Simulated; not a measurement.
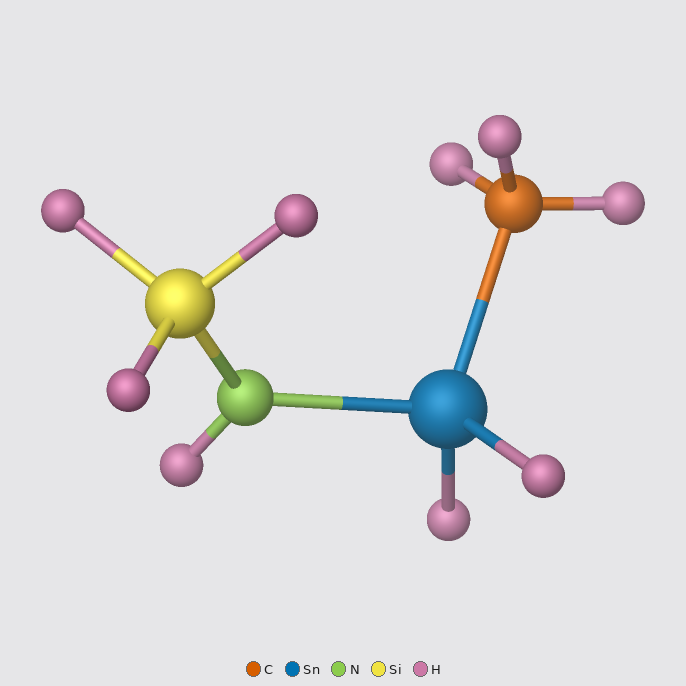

Starting geometry of the run.

The calculation was set up as follows.

```yaml
crystal:
  periodic: [false, false, false]
  atoms:
    - {symbol: C, position_ang: [-0.986468, 1.615322, -0.972917]}
    - {symbol: Sn, position_ang: [0.098432, -0.177164, -1.366346]}
    - {symbol: N, position_ang: [0.086143, -1.282342, 0.338994]}
    - {symbol: Si, position_ang: [0.718546, -0.814132, 1.857286]}
    - {symbol: H, position_ang: [-2.013563, 1.368578, -0.704785]}
    - {symbol: H, position_ang: [-0.518448, 2.144664, -0.142664]}
    - {symbol: H, position_ang: [-0.988531, 2.262440, -1.850543]}
    - {symbol: H, position_ang: [-0.647949, -1.171494, -2.540312]}
    - {symbol: H, position_ang: [1.721207, 0.162688, -1.797173]}
    - {symbol: H, position_ang: [-0.207957, -2.239743, 0.218500]}
    - {symbol: H, position_ang: [1.085661, 0.625333, 1.738101]}
    - {symbol: H, position_ang: [-0.265601, -0.960043, 2.968671]}
    - {symbol: H, position_ang: [1.938928, -1.569106, 2.267886]}
basis:
  gaussian: {orbitals: def2-SVP}
hamiltonian: {xc: {name: PBE}}
md: {timestep: 0.5 fs, n_steps: 20, ensemble: nvt_nose_hoover, temperature: 500, initial_velocities: maxwell_boltzmann, seed: 732}
```

It was started with:

```sh
dft run in.yaml --threads 4 --pin off --events-out ev --progress --plain --max-ram 10444MiB
```

Output (its end):

```
mean field -16369.83729708 eV, -601.5804247935 hartree, gradient 2.0e-5 eV, S^2 0.000000; 1 other end points of the search recorded, 0 dependent functions left out
the calculation of the forces begins
reference -16369.83734423 eV, -601.5804265262 hartree; 29, 29 occupied and 88, 88 virtual orbitals, 1339 factors
md step    20: t =    10.00 fs  T =   327.1 K  F+E_penalty+E_count = -16369.83729708 eV  E_kin = 0.465144 eV  conserved = -16369.37304630 eV  (29 SCF iters)
Total energy: -16369.83734423 eV, -601.5804265262 hartree
Atom 0 at    -0.957118     1.597639    -0.916588 Å, force     0.056181     0.468254     0.207594 eV/Å
Atom 1 at     0.098488    -0.184065    -1.364997 Å, force     0.110156    -0.008198    -1.695618 eV/Å
Atom 2 at     0.076713    -1.323759     0.287385 Å, force     0.353823     0.792296     1.185133 eV/Å
Atom 3 at     0.702134    -0.760385     1.844351 Å, force    -0.578445    -0.923719    -0.161847 eV/Å
Atom 4 at    -2.021175     1.469391    -0.658695 Å, force    -0.141294    -0.109686    -0.297825 eV/Å
Atom 5 at    -0.458268     1.875146     0.012531 Å, force     0.206084     0.420480     0.664168 eV/Å
Atom 6 at    -0.770665     2.433304    -1.615572 Å, force    -0.197098    -0.107614    -0.184377 eV/Å
Atom 7 at    -0.800925    -1.229655    -2.452709 Å, force     0.304399     0.170955    -0.039803 eV/Å
Atom 8 at     1.760876     0.219276    -1.868070 Å, force    -0.469890    -0.150955     0.065651 eV/Å
Atom 9 at    -0.043734    -2.297747     0.034886 Å, force     0.043676    -0.514587     0.347053 eV/Å
Atom 10 at     1.029260     0.708733     1.902366 Å, force    -0.219382     0.062690    -0.370451 eV/Å
Atom 11 at    -0.373734    -1.028644     2.902889 Å, force     0.487716     0.048465    -0.044382 eV/Å
Atom 12 at     2.014060    -1.425027     2.147553 Å, force     0.044075    -0.148382     0.324705 eV/Å
Dipole moment:    -0.057596     0.050814    -0.121048 e Å
```

Self-consistency was reached.

Cost: the run behind this (13 atoms in its input) took 29 s of wall time on 4 threads of Arm Neoverse V1. The host was shared with other jobs. The program was a development build.
